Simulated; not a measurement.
Run report: C₂H₈AlFS, geometry relaxation (part 1 of 3)

The run: geometry relaxation of C₂H₈AlFS. Method and program: UKS PBE0/def2-SVP.

It belongs to a series of runs on one base structure; here: end point B relaxed. Figures and captions count atoms from 1; the log counts them from 0 in places.

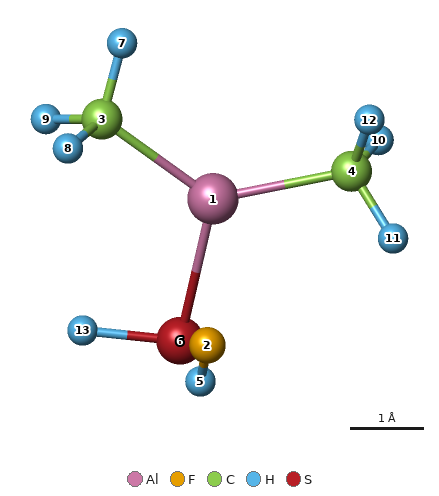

**Figure 1.** The structure as given in the input (ball-and-stick view, seen on its broad side; atoms are numbered from 1 in the order of the input). Sticks mark near contacts. Bond lengths as drawn: Al–C 1.95 Å, Al–S 2.25 Å, C–H 1.10 Å, F–H 0.91 Å and H–S 1.35 Å.

## The input
```yaml
crystal:
  periodic: [false, false, false]
  atoms:
    - { symbol: Al, position_ang: [-0.280651, -0.263122, 0.058536] }
    - { symbol: F, position_ang: [1.596176, 2.052798, 0.806301] }
    - { symbol: C, position_ang: [-0.578897, 0.186964, -1.814482] }
    - { symbol: C, position_ang: [0.803166, -1.675214, 0.852094] }
    - { symbol: H, position_ang: [0.874966, 2.135613, 1.360753] }
    - { symbol: S, position_ang: [-1.464592, 0.902592, 1.579824] }
    - { symbol: H, position_ang: [-0.221139, -0.595238, -2.50209] }
    - { symbol: H, position_ang: [-0.047088, 1.119343, -2.069554] }
    - { symbol: H, position_ang: [-1.648102, 0.358114, -2.020291] }
    - { symbol: H, position_ang: [0.195878, -2.576607, 1.040396] }
    - { symbol: H, position_ang: [1.21054, -1.355377, 1.824673] }
    - { symbol: H, position_ang: [1.648135, -1.975084, 0.212288] }
    - { symbol: H, position_ang: [-2.088693, 1.685219, 0.671451] }
magnetization:
  spin_polarized: true
basis:
  gaussian: { orbitals: def2-SVP }
hamiltonian:
  xc: pbe0
relax:
  f_tol: 0.03
  max_steps: 50
```

Run on 4 threads of Arm Neoverse N1, 16 GiB of memory available, shared host.

Command:
```bash
dft run input.yaml --threads 4 --pin off --max-ram 5120MiB --backend cpu --events-out ev --progress --plain --runs-dir out
```

## What the program printed
```
The last accepted step is kept in [file] (removed where the run ends without a failure and the disk answers)
Engine: dft, aarch64-unknown-linux-gnu
Functional definition: PBE0
  parameter a = 0.25
  parameter kappa = 0.804
  parameter beta = 0.06672455060314922
  exchange = (1 - a)*pbe_x(kappa = kappa, mu = beta*pi^2/3) + a*exact_x
  correlation = pbe_c(beta = beta)
1244 factors; integrals over basis functions are off by at most 3.7e-4 eV
mean field evaluation 1: about -22324.4412 eV, gradient 4.6e1 eV
mean field evaluation 2: about -22321.4214 eV, gradient 5.1e1 eV
mean field evaluation 4: about -22334.2176 eV, gradient 1.5e0 eV
mean field evaluation 8: about -22334.2427 eV, gradient 7.3e-2 eV
mean field evaluation 16: about -22334.2427 eV, gradient 5.6e-5 eV
mean field -22334.24268512 eV, -820.7682799846 hartree, gradient 5.6e-5 eV, S^2 0.000000; 0 other end points of the search recorded, 0 dependent functions left out
the calculation of the forces begins
reference -22334.24271560 eV, -820.7682811049 hartree; 29, 29 occupied and 89, 89 virtual orbitals, 1244 factors
relax step   1: F+E_penalty+E_count = -22334.24268512 eV  Δ(F+E_penalty+E_count) = +0.000e0 eV  max|allowed force component| = 9.748e-1 eV/Å  Δτ_max = 0.0000 Å  (28 SCF iters, accepted)
these checks for a lower state are left out or cut short: starts, cluster_reference, orbital_swaps, neighbouring_geometries, increment
1244 factors; integrals over basis functions are off by at most 3.7e-4 eV
mean field -22334.36232533 eV, -820.7726766814 hartree, gradient 7.4e-6 eV, S^2 0.000000; 0 other end points of the search recorded, 0 dependent functions left out
[... from here on the field's lines of each further geometry are left out, up to the last ...]
relax step   2: F+E_penalty+E_count = -22334.36232533 eV  Δ(F+E_penalty+E_count) = -1.196e-1 eV  max|allowed force component| = 4.804e-1 eV/Å  Δτ_max = 0.1964 Å  (29 SCF iters, accepted)
relax step   3: F+E_penalty+E_count = -22334.47196063 eV  Δ(F+E_penalty+E_count) = -1.096e-1 eV  max|allowed force component| = 5.276e-1 eV/Å  Δτ_max = 0.1955 Å  (29 SCF iters, accepted)
relax step   4: F+E_penalty+E_count = -22334.59953654 eV  Δ(F+E_penalty+E_count) = -1.276e-1 eV  max|allowed force component| = 4.998e-1 eV/Å  Δτ_max = 0.1955 Å  (30 SCF iters, accepted)
relax step   5: F+E_penalty+E_count = -22334.63359788 eV  Δ(F+E_penalty+E_count) = -3.406e-2 eV  max|allowed force component| = 6.951e-1 eV/Å  Δτ_max = 0.1972 Å  (30 SCF iters, accepted)
relax step   6: F+E_penalty+E_count = -22334.65639544 eV  Δ(F+E_penalty+E_count) = -2.280e-2 eV  max|allowed force component| = 6.751e-1 eV/Å  Δτ_max = 0.1443 Å  (29 SCF iters, accepted)
relax step   7: F+E_penalty+E_count = -22334.68725437 eV  Δ(F+E_penalty+E_count) = -3.086e-2 eV  max|allowed force component| = 1.009e-1 eV/Å  Δτ_max = 0.0541 Å  (27 SCF iters, accepted)
relax step   8: F+E_penalty+E_count = -22334.68709503 eV  Δ(F+E_penalty+E_count) = +1.593e-4 eV  max|allowed force component| = 2.516e-1 eV/Å  Δτ_max = 0.0486 Å  (27 SCF iters, rejected (line search))
relax step   9: F+E_penalty+E_count = -22334.69029424 eV  Δ(F+E_penalty+E_count) = -3.040e-3 eV  max|allowed force component| = 3.331e-2 eV/Å  Δτ_max = 0.0237 Å  (27 SCF iters, accepted)
relax step  10: F+E_penalty+E_count = -22334.69359052 eV  Δ(F+E_penalty+E_count) = -3.296e-3 eV  max|allowed force component| = 5.999e-2 eV/Å  Δτ_max = 0.0713 Å  (29 SCF iters, accepted)
relax step  11: F+E_penalty+E_count = -22334.69473399 eV  Δ(F+E_penalty+E_count) = -1.143e-3 eV  max|allowed force component| = 2.949e-1 eV/Å  Δτ_max = 0.1341 Å  (29 SCF iters, accepted)
relax step  12: F+E_penalty+E_count = -22334.69865904 eV  Δ(F+E_penalty+E_count) = -3.925e-3 eV  max|allowed force component| = 7.919e-2 eV/Å  Δτ_max = 0.0090 Å  (26 SCF iters, accepted)
relax step  13: F+E_penalty+E_count = -22334.70307678 eV  Δ(F+E_penalty+E_count) = -4.418e-3 eV  max|allowed force component| = 7.945e-2 eV/Å  Δτ_max = 0.1016 Å  (29 SCF iters, accepted)
relax step  14: F+E_penalty+E_count = -22334.70630702 eV  Δ(F+E_penalty+E_count) = -3.230e-3 eV  max|allowed force component| = 8.787e-2 eV/Å  Δτ_max = 0.0607 Å  (27 SCF iters, accepted)
relax step  15: F+E_penalty+E_count = -22334.71070747 eV  Δ(F+E_penalty+E_count) = -4.400e-3 eV  max|allowed force component| = 6.653e-1 eV/Å  Δτ_max = 0.1951 Å  (30 SCF iters, accepted)
relax step  16: F+E_penalty+E_count = -22334.74372092 eV  Δ(F+E_penalty+E_count) = -3.301e-2 eV  max|allowed force component| = 6.079e-1 eV/Å  Δτ_max = 0.0554 Å  (29 SCF iters, accepted)
relax step  17: F+E_penalty+E_count = -22334.90403061 eV  Δ(F+E_penalty+E_count) = -1.603e-1 eV  max|allowed force component| = 1.086e0 eV/Å  Δτ_max = 0.1954 Å  (33 SCF iters, accepted)
relax step  18: F+E_penalty+E_count = -22334.97641445 eV  Δ(F+E_penalty+E_count) = -7.238e-2 eV  max|allowed force component| = 1.335e0 eV/Å  Δτ_max = 0.1431 Å  (29 SCF iters, accepted)
relax step  19: F+E_penalty+E_count = -22335.11159672 eV  Δ(F+E_penalty+E_count) = -1.352e-1 eV  max|allowed force component| = 6.385e-1 eV/Å  Δτ_max = 0.2000 Å  (30 SCF iters, accepted)
relax step  20: F+E_penalty+E_count = -22335.14713541 eV  Δ(F+E_penalty+E_count) = -3.554e-2 eV  max|allowed force component| = 5.692e-1 eV/Å  Δτ_max = 0.1961 Å  (30 SCF iters, accepted)
relax step  21: F+E_penalty+E_count = -22335.14931674 eV  Δ(F+E_penalty+E_count) = -2.181e-3 eV  max|allowed force component| = 7.071e-1 eV/Å  Δτ_max = 0.1757 Å  (29 SCF iters, accepted)
relax step  22: F+E_penalty+E_count = -22335.16917510 eV  Δ(F+E_penalty+E_count) = -1.986e-2 eV  max|allowed force component| = 2.153e-1 eV/Å  Δτ_max = 0.1955 Å  (29 SCF iters, accepted)
relax step  23: F+E_penalty+E_count = -22335.18346010 eV  Δ(F+E_penalty+E_count) = -1.429e-2 eV  max|allowed force component| = 1.588e-1 eV/Å  Δτ_max = 0.2000 Å  (29 SCF iters, accepted)
relax step  24: F+E_penalty+E_count = -22335.19143765 eV  Δ(F+E_penalty+E_count) = -7.978e-3 eV  max|allowed force component| = 1.046e-1 eV/Å  Δτ_max = 0.0787 Å  (30 SCF iters, accepted)
relax step  25: F+E_penalty+E_count = -22335.17952561 eV  Δ(F+E_penalty+E_count) = +1.191e-2 eV  max|allowed force component| = 4.121e-1 eV/Å  Δτ_max = 0.1355 Å  (28 SCF iters, rejected (line search))
relax step  26: F+E_penalty+E_count = -22335.19562839 eV  Δ(F+E_penalty+E_count) = -4.191e-3 eV  max|allowed force component| = 1.585e-2 eV/Å  Δτ_max = 0.0678 Å  (29 SCF iters, accepted)
relax step  27: F+E_penalty+E_count = -22335.19508449 eV  Δ(F+E_penalty+E_count) = +5.439e-4 eV  max|allowed force component| = 2.124e-1 eV/Å  Δτ_max = 0.0973 Å  (29 SCF iters, rejected (line search))
relax step  28: F+E_penalty+E_count = -22335.19712944 eV  Δ(F+E_penalty+E_count) = -1.501e-3 eV  max|allowed force component| = 4.278e-2 eV/Å  Δτ_max = 0.0480 Å  (29 SCF iters, accepted)
relax step  29: F+E_penalty+E_count = -22335.19765948 eV  Δ(F+E_penalty+E_count) = -5.300e-4 eV  max|allowed force component| = 9.464e-2 eV/Å  Δτ_max = 0.0487 Å  (30 SCF iters, accepted)
relax step  30: F+E_penalty+E_count = -22335.19847591 eV  Δ(F+E_penalty+E_count) = -8.164e-4 eV  max|allowed force component| = 4.421e-2 eV/Å  Δτ_max = 0.0308 Å  (30 SCF iters, accepted)
relax step  31: F+E_penalty+E_count = -22335.19837542 eV  Δ(F+E_penalty+E_count) = +1.005e-4 eV  max|allowed force component| = 8.554e-2 eV/Å  Δτ_max = 0.0470 Å  (30 SCF iters, rejected (line search))
the calculation of the forces begins
reference -22335.19903648 eV, -820.8034252489 hartree; 29, 29 occupied and 89, 89 virtual orbitals, 1247 factors
relax step  32: F+E_penalty+E_count = -22335.19900528 eV  Δ(F+E_penalty+E_count) = -5.294e-4 eV  max|allowed force component| = 1.512e-2 eV/Å  Δτ_max = 0.0230 Å  (29 SCF iters, accepted)
```

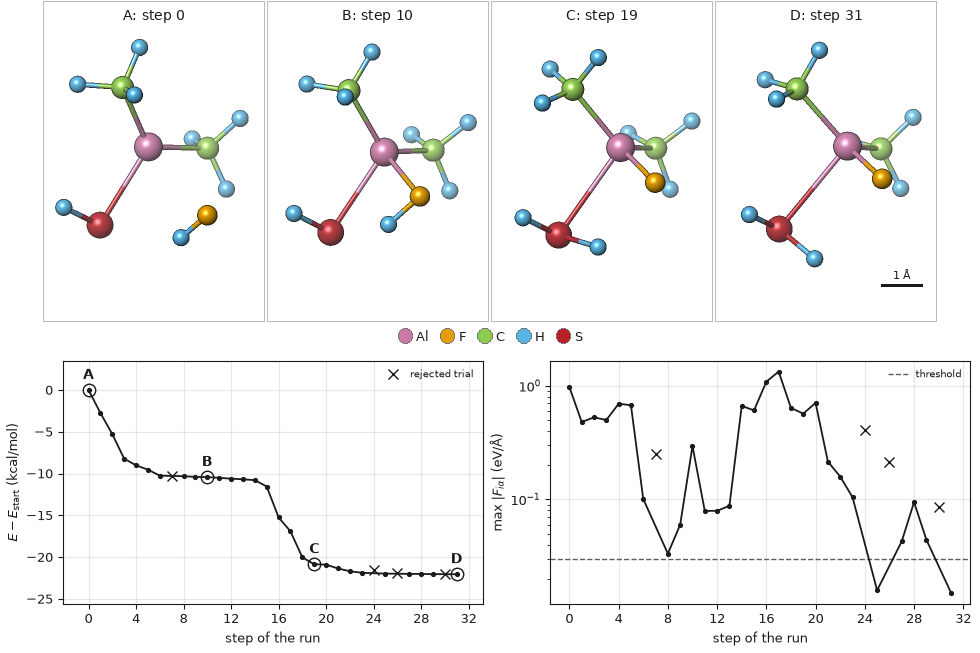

**Figure 2.** Frames of the relaxation (ball-and-stick view, seen at a tilt) above the curves, on which the letters mark them (the first geometry is step 0 here and step 1 in the log).

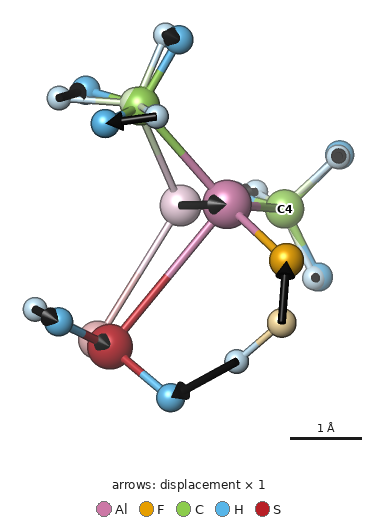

**Figure 3.** Start (faint) and end (solid) with the displacements as black arrows, at true length (ball-and-stick view, seen at a tilt). The two geometries are laid on each other by the best rigid fit. After 31 geometry steps the energy has fallen by 22.1 kcal/mol. The largest force component goes from 0.97 to 0.015 eV/Å. The line search rejected the trial steps at points 7, 24, 26, 30 (counted from 0) and went back. H5 moves most after the best rigid fit: 1.27 Å. By element the largest moves are H 1.27 Å, F 0.96 Å, Al 0.86 Å, S 0.37 Å, C 0.08 Å. Among the contacts that change: F2–H5 0.913 → 2.644 Å, Al1–F2 3.073 → 1.695 Å, H5–S6 2.654 → 1.353 Å, Al1–S6 2.253 → 2.633 Å. New bonds form: Al1–F2 (3.07 → 1.70 Å), H5–S6 (2.65 → 1.35 Å). Bonds break: F2–H5 (0.91 → 2.64 Å). Among the angles that change: C3–Al1–S6 116.7° → 99.9°, C4–Al1–S6 113.1° → 100.3°, C3–Al1–C4 130.1° → 124.2°. (Atoms are counted from 1 in the order of the input.)

```
1247 factors; integrals over basis functions are off by at most 9.3e-4 eV
mean field -22335.19900528 eV, -820.8034241023 hartree, gradient 9.9e-6 eV, S^2 0.000000; 1 other end points of the search recorded, 0 dependent functions left out
the calculation of the forces begins
reference -22335.19903648 eV, -820.8034252489 hartree; 29, 29 occupied and 89, 89 virtual orbitals, 1247 factors
Total energy: -22335.19903648 eV, -820.8034252489 hartree
Atom 0 at     0.497031     0.067026    -0.098116 Å, force    -0.003967     0.002951     0.003465 eV/Å
Atom 1 at     1.593616     1.322501     0.210937 Å, force     0.002738     0.002499     0.001028 eV/Å
Atom 2 at    -0.489190     0.202100    -1.785517 Å, force     0.013288     0.001056    -0.008623 eV/Å
Atom 3 at     0.840456    -1.612376     0.844778 Å, force     0.002814     0.010291    -0.004595 eV/Å
Atom 4 at    -0.249070     1.971922     1.992063 Å, force    -0.009819    -0.011554    -0.005420 eV/Å
Atom 5 at    -1.243739     1.176253     1.535716 Å, force     0.006711     0.015120    -0.003832 eV/Å
Atom 6 at     0.121684    -0.185894    -2.619807 Å, force    -0.007924    -0.000843     0.007640 eV/Å
Atom 7 at    -0.746803     1.242738    -2.045163 Å, force     0.000463    -0.002403     0.001609 eV/Å
Atom 8 at    -1.421609    -0.387269    -1.780130 Å, force    -0.007512    -0.000629    -0.002857 eV/Å
Atom 9 at    -0.060099    -2.245168     0.912190 Å, force    -0.005478    -0.009016     0.001863 eV/Å
Atom 10 at     1.215255    -1.450316     1.868838 Å, force     0.001864    -0.001917     0.003922 eV/Å
Atom 11 at     1.606828    -2.206009     0.316736 Å, force     0.002352     0.000334    -0.000903 eV/Å
Atom 12 at    -1.664660     2.104494     0.647373 Å, force     0.004469    -0.005891     0.006702 eV/Å
Dipole moment:    -0.533587     0.241742     0.231757 e Å
```

## Trajectory as extended XYZ (Å, eV, eV/Å), 32 frames, from step=1 to step=32
```
13
Properties=species:S:1:pos:R:3:forces:R:3 step=1 energy=-22334.24269
Al   -0.2807   -0.2631    0.0585    0.0051   0.2841   0.2740
F     1.5962    2.0528    0.8063    0.6732  -0.2579  -0.6645
C    -0.5789    0.1870   -1.8145   -0.0083  -0.0170  -0.0023
C     0.8032   -1.6752    0.8521    0.0103   0.0326  -0.0111
H     0.8750    2.1356    1.3608   -0.9748   0.0193   0.6229
S    -1.4646    0.9026    1.5798    0.2991  -0.0355  -0.1752
H    -0.2211   -0.5952   -2.5021    0.0085  -0.0052  -0.0096
H    -0.0471    1.1193   -2.0696    0.0048   0.0048   0.0014
H    -1.6481    0.3581   -2.0203   -0.0019   0.0031  -0.0167
H     0.1959   -2.5766    1.0404   -0.0182  -0.0134  -0.0122
H     1.2105   -1.3554    1.8247    0.0051  -0.0112   0.0032
H     1.6481   -1.9751    0.2123   -0.0030  -0.0013  -0.0088
H    -2.0887    1.6852    0.6715    0.0001  -0.0023  -0.0012
13
Properties=species:S:1:pos:R:3:forces:R:3 step=2 energy=-22334.36232
Al   -0.2245   -0.2071    0.0736    0.2486   0.1736   0.0527
F     1.4688    1.9069    0.7738    0.2478  -0.2400  -0.3249
C    -0.5636    0.2000   -1.8052   -0.0218  -0.0106   0.0042
C     0.8189   -1.6569    0.8543   -0.0191   0.0090   0.0060
H     0.7466    2.0629    1.3385   -0.4804  -0.0566   0.1890
S    -1.3682    0.9746    1.5871   -0.0861   0.1134   0.0278
H    -0.2166   -0.5942   -2.4855    0.0118   0.0041   0.0159
H    -0.0379    1.1285   -2.0861   -0.0012   0.0059  -0.0123
H    -1.6364    0.3651   -2.0003    0.0111   0.0033   0.0012
H     0.1871   -2.5452    1.0320   -0.0056   0.0316  -0.0217
H     1.2340   -1.3597    1.8308    0.0187  -0.0187  -0.0011
H     1.6541   -1.9743    0.2099    0.0082   0.0067   0.0014
H    -2.0625    1.6995    0.6770    0.0680  -0.0219   0.0619
```

The PBE0/def2-SVP relaxation behind this (13 atoms in its input) took 2.8 min of wall time on 4 threads of Arm Neoverse N1. The machine was shared with other jobs. The program was a development build.
